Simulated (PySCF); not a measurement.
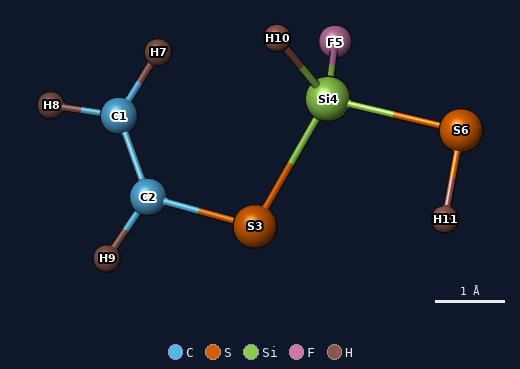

Figure 1. The structure as given in the input (ball-and-stick view, seen at a tilt; atoms are numbered from 1 in the order of the input). Bond lengths as drawn: C–C 1.29 Å, C–H 1.08 to 1.09 Å, C–S 1.74 Å, F–Si 1.63 Å, H–S 1.34 Å, H–Si 1.45 Å and S–Si 2.09 to 2.16 Å.

Geometry relaxation of C2H5FS2Si

- system: C2H5FS2Si
- method: PBE0-D3(BJ)/def2-SVP geometry optimisation, gas phase (PySCF 2.14.0)

**Output**
```
step   0  E = -1263.96279487  max force = 0.047292
step   1  E = -1263.96903664  max force = 0.006279
step   2  E = -1263.96977420  max force = 0.002091
step   3  E = -1263.97017184  max force = 0.006577
step   4  E = -1263.97045376  max force = 0.005171
step   5  E = -1263.97072615  max force = 0.002710
step   6  E = -1263.97079823  max force = 0.001662
step   7  E = -1263.97082191  max force = 0.000285
step   8  E = -1263.97082302  max force = 0.000070
optimisation converged
```

**Trajectory as extended XYZ (Å, eV, eV/Å), 9 frames, from step=0 to step=8**
```
11
Properties=species:S:1:pos:R:3:forces:R:3 step=0 energy=-34394.17953
C    -1.9826    0.1574   -0.2093   -1.7271   2.4318  -1.3296
C    -1.3184   -0.7928    0.3508    1.5252  -1.6033   1.0193
S     0.3908   -1.1049    0.2253    1.1704  -0.2187  -0.0917
Si    1.2351    0.4941   -0.9587   -1.0675  -0.6836  -0.0854
F     0.4777    0.5424   -2.3999    0.1388   0.0434   0.0768
S     3.2616    0.0846   -1.2782    0.6333   0.1242  -0.3003
H    -1.5519    0.9275   -0.8492    0.1618  -0.0508  -0.1449
H    -3.0500    0.2584   -0.0611   -0.4106  -0.0710   0.1479
H    -1.7774   -1.5289    0.9997   -0.2693  -0.2782   0.2029
H     0.9777    1.7991   -0.3762   -0.0616   0.5609   0.2632
H     3.3755   -0.8628   -0.3392   -0.0933  -0.2545   0.2416
11
Properties=species:S:1:pos:R:3:forces:R:3 step=1 energy=-34394.34937
C    -1.9850    0.1561   -0.2802    0.2275  -0.3229   0.1210
C    -1.2639   -0.8044    0.3125   -0.2121   0.1370   0.0144
S     0.4537   -1.1872    0.1357   -0.1365   0.0886  -0.1202
Si    1.1905    0.5073   -0.9267    0.3022   0.0060   0.0723
F     0.5481    0.6670   -2.4062   -0.0999  -0.0235  -0.0595
S     3.2769    0.1300   -1.1580    0.0298  -0.0302   0.0693
H    -1.5741    0.8500   -1.0125    0.0304   0.0672  -0.1152
H    -3.0478    0.2429   -0.0545   -0.0742   0.0232   0.0458
H    -1.7417   -1.4973    1.0146    0.0227   0.0292   0.0007
H     0.8942    1.7950   -0.2558   -0.0631  -0.0419   0.0472
H     3.2898   -0.8852   -0.2607   -0.0268   0.0673  -0.0756
11
Properties=species:S:1:pos:R:3:forces:R:3 step=2 energy=-34394.36944
C    -1.9931    0.1222   -0.3190   -0.0771  -0.0593  -0.0104
C    -1.2706   -0.7947    0.3289    0.0303   0.1001  -0.0390
S     0.4397   -1.1878    0.1095   -0.0054  -0.0881  -0.0704
Si    1.2080    0.5239   -0.9022    0.0961   0.0267   0.1075
F     0.5417    0.7404   -2.3660   -0.0284  -0.0208  -0.0697
S     3.2898    0.1404   -1.1616   -0.0229   0.0309   0.0104
H    -1.6049    0.7394   -1.1337    0.0393  -0.0143   0.0253
H    -3.0447    0.2547   -0.0547   -0.0185   0.0030  -0.0033
H    -1.7271   -1.4307    1.0949    0.0297   0.0461   0.0389
H     0.9139    1.7794   -0.1723   -0.0269  -0.0090   0.0160
H     3.2882   -0.9131   -0.3157   -0.0162  -0.0153  -0.0054
11
Properties=species:S:1:pos:R:3:forces:R:3 step=3 energy=-34394.38026
C    -2.0470    0.0661   -0.3717   -0.0166   0.1593  -0.3382
C    -1.2645   -0.7526    0.3274    0.0559  -0.1159   0.2807
S     0.4201   -1.2031    0.0279    0.0574  -0.1246  -0.1186
Si    1.2454    0.5452   -0.8667   -0.1926   0.0632   0.0329
F     0.5798    0.8597   -2.3180    0.0568  -0.0194   0.0240
S     3.3222    0.1544   -1.1320   -0.0286   0.0736  -0.0268
H    -1.7108    0.5388   -1.3016   -0.0343   0.0493   0.1033
H    -3.0709    0.2654   -0.0374    0.0865  -0.0552  -0.0355
H    -1.6473   -1.2652    1.2149   -0.0119   0.0253   0.0789
H     0.9397    1.7377   -0.0417    0.0214   0.0282  -0.0370
H     3.2742   -0.9722   -0.3929    0.0058  -0.0838   0.0365
11
Properties=species:S:1:pos:R:3:forces:R:3 step=4 energy=-34394.38793
C    -2.0044    0.0417   -0.4128   -0.2659   0.1553  -0.0933
C    -1.2578   -0.7496    0.3542    0.1715   0.0207  -0.0061
S     0.4017   -1.2396   -0.0121    0.2348  -0.2374   0.0307
Si    1.2145    0.5464   -0.8384   -0.2094   0.0325   0.0564
F     0.5447    0.9015   -2.2802    0.0803   0.0032   0.0269
S     3.2934    0.1877   -1.1153    0.0056   0.0430  -0.0244
H    -1.6399    0.4431   -1.3649   -0.0654  -0.0181   0.0737
H    -3.0202    0.3050   -0.1013    0.0469  -0.0039  -0.0212
H    -1.6249   -1.1794    1.2915   -0.0434   0.0232  -0.0078
H     0.8889    1.7000    0.0331    0.0322   0.0345  -0.0540
H     3.2447   -0.9828   -0.4457    0.0128  -0.0531   0.0190
11
Properties=species:S:1:pos:R:3:forces:R:3 step=5 energy=-34394.39535
C    -2.0102    0.0553   -0.4042   -0.1393   0.0450   0.0525
C    -1.2479   -0.7504    0.3375    0.0753   0.0309  -0.0479
S     0.4111   -1.2585   -0.0239    0.0685  -0.0521  -0.0159
Si    1.2130    0.5348   -0.8462   -0.0911   0.0021   0.0144
F     0.5700    0.8776   -2.3013    0.0243  -0.0045   0.0142
S     3.2988    0.1902   -1.0948    0.0232   0.0029   0.0019
H    -1.6900    0.4970   -1.3521    0.0762  -0.0641   0.0175
H    -3.0181    0.2984   -0.0588   -0.0214   0.0149   0.0056
H    -1.6181   -1.1899    1.2697   -0.0308   0.0164  -0.0194
H     0.8755    1.7003    0.0037    0.0069   0.0092  -0.0165
H     3.2568   -0.9807   -0.4214    0.0082  -0.0007  -0.0065
11
Properties=species:S:1:pos:R:3:forces:R:3 step=6 energy=-34394.39731
C    -2.0096    0.0607   -0.3981    0.0855  -0.0155  -0.0140
C    -1.2447   -0.7518    0.3349   -0.0463  -0.0094   0.0449
S     0.4103   -1.2758   -0.0360   -0.0369   0.0251  -0.0179
Si    1.2018    0.5273   -0.8467    0.0006  -0.0041   0.0143
F     0.5707    0.8690   -2.3062   -0.0042  -0.0085  -0.0170
S     3.2941    0.2048   -1.0838    0.0128  -0.0029   0.0055
H    -1.6686    0.4810   -1.3477   -0.0283   0.0224  -0.0270
H    -3.0123    0.3252   -0.0528    0.0054  -0.0105   0.0025
H    -1.6179   -1.1866    1.2679    0.0115  -0.0020   0.0100
H     0.8523    1.6928   -0.0025   -0.0017  -0.0031   0.0065
H     3.2647   -0.9726   -0.4209    0.0017   0.0085  -0.0078
11
Properties=species:S:1:pos:R:3:forces:R:3 step=7 energy=-34394.39795
C    -2.0101    0.0551   -0.4048    0.0104  -0.0047   0.0034
C    -1.2426   -0.7464    0.3371   -0.0066   0.0021   0.0015
S     0.4043   -1.2825   -0.0522   -0.0022   0.0005  -0.0031
Si    1.2018    0.5268   -0.8423   -0.0147   0.0004  -0.0029
F     0.5759    0.8807   -2.3018    0.0007  -0.0066   0.0033
S     3.2957    0.2099   -1.0746    0.0081   0.0019   0.0001
H    -1.6845    0.4552   -1.3689    0.0000   0.0038  -0.0019
H    -3.0066    0.3311   -0.0505   -0.0013  -0.0022  -0.0011
H    -1.6036   -1.1594    1.2846    0.0009   0.0035   0.0034
H     0.8468    1.6820    0.0137    0.0028  -0.0001  -0.0010
H     3.2637   -0.9784   -0.4322    0.0019   0.0013  -0.0018
11
Properties=species:S:1:pos:R:3:forces:R:3 step=8 energy=-34394.39798
C    -2.0083    0.0560   -0.4039   -0.0011  -0.0011   0.0028
C    -1.2421   -0.7466    0.3381   -0.0003   0.0030  -0.0022
S     0.4039   -1.2848   -0.0525   -0.0007   0.0012   0.0016
Si    1.1998    0.5249   -0.8428   -0.0015  -0.0009  -0.0010
F     0.5734    0.8768   -2.3024   -0.0003  -0.0036  -0.0009
S     3.2949    0.2128   -1.0754    0.0020   0.0025  -0.0002
H    -1.6826    0.4566   -1.3679    0.0001  -0.0022  -0.0001
H    -3.0048    0.3326   -0.0498   -0.0003   0.0009   0.0004
H    -1.6033   -1.1581    1.2862    0.0004  -0.0001   0.0014
H     0.8436    1.6800    0.0128    0.0015   0.0003  -0.0012
H     3.2664   -0.9761   -0.4342    0.0002   0.0001  -0.0008
```

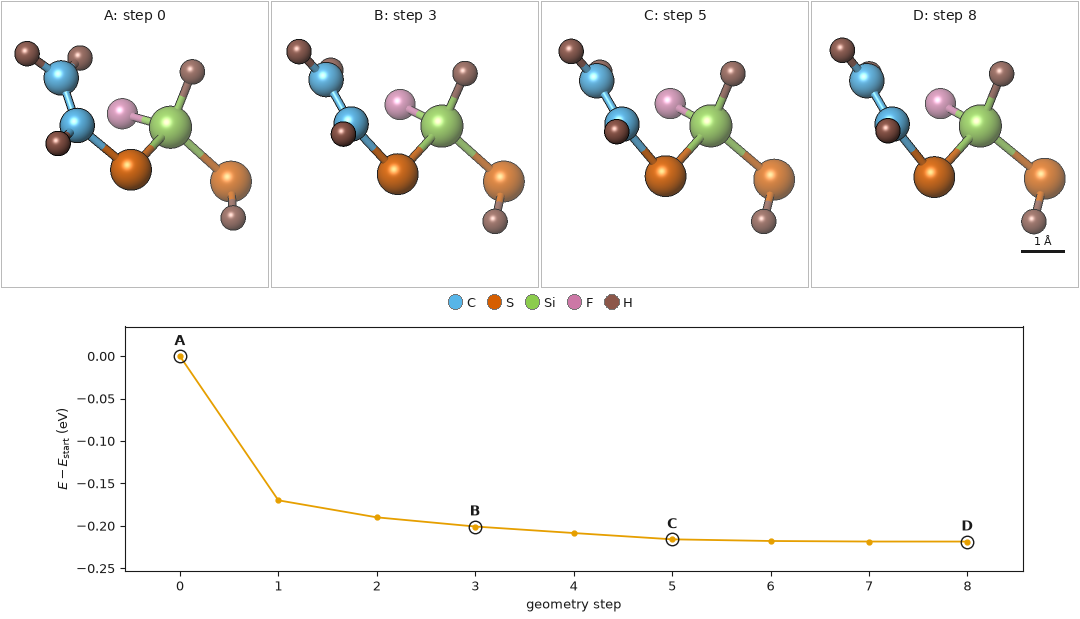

Figure 2. Frames of the relaxation (ball-and-stick view, seen at a tilt) above the curves, on which the letters mark them (steps are counted from 0).

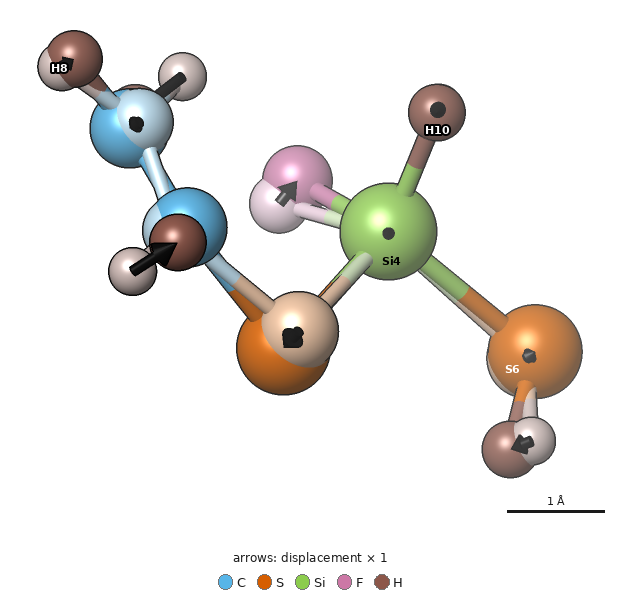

Figure 3. Start (faint) and end (solid) with the displacements as black arrows, at true length (ball-and-stick view, seen at a tilt). The two geometries are laid on each other by the best rigid fit. The largest move after the best rigid fit is that of H7, 0.69 Å. Largest moves by element: H 0.69 Å, S 0.32 Å, F 0.30 Å, C 0.17 Å, Si 0.09 Å. Among the contacts that change: C1–C2 1.288 → 1.335 Å, Si4–S6 2.092 → 2.131 Å, C2–S3 1.742 → 1.775 Å, S3–Si4 2.161 → 2.129 Å. Among the angles that change: C2–S3–Si4 106.9° → 99.8°, H7–C1–H8 113.8° → 117.7°, Si4–S6–H11 96.5° → 93.2°. Over 8 geometry steps the energy falls by 0.218 eV. The largest force component goes from 2.4 to 0.0036 eV/Å. (Atoms are counted from 1 in the order of the input.)

This output came from the following input.

**Input**
```
{"job": {"xc": "PBE0", "basis": "def2-SVP", "d3": "d3bj", "grid": 1, "shake": 0.01, "kind": "geom"}, "charge": 0, "multiplicity": 1}
C     -1.982550     0.157430    -0.209260
C     -1.318390    -0.792770     0.350830
S      0.390800    -1.104900     0.225260
Si     1.235140     0.494140    -0.958730
F      0.477700     0.542370    -2.399890
S      3.261590     0.084560    -1.278200
H     -1.551950     0.927540    -0.849180
H     -3.049960     0.258400    -0.061050
H     -1.777440    -1.528910     0.999710
H      0.977650     1.799130    -0.376220
H      3.375540    -0.862820    -0.339190
```

The first line tells a small driver script what to run in PySCF; the rest is the geometry in Å.

Command:
```bash
OMP_NUM_THREADS=1 python <driver script> task.json out
```

**Results in brief**

| quantity | value |
| --- | --- |
| outcome | converged |
| total energy | −1263.970823 hartree |
| dipole moment | 2.03 D |
| point group | C1 |
| hardware | 1 CPU thread, shared host |
| wall time | 27 s |
| peak memory | 0.53 GiB |

Hardware used: one thread of AMD EPYC 9R45. The machine was shared with other jobs.
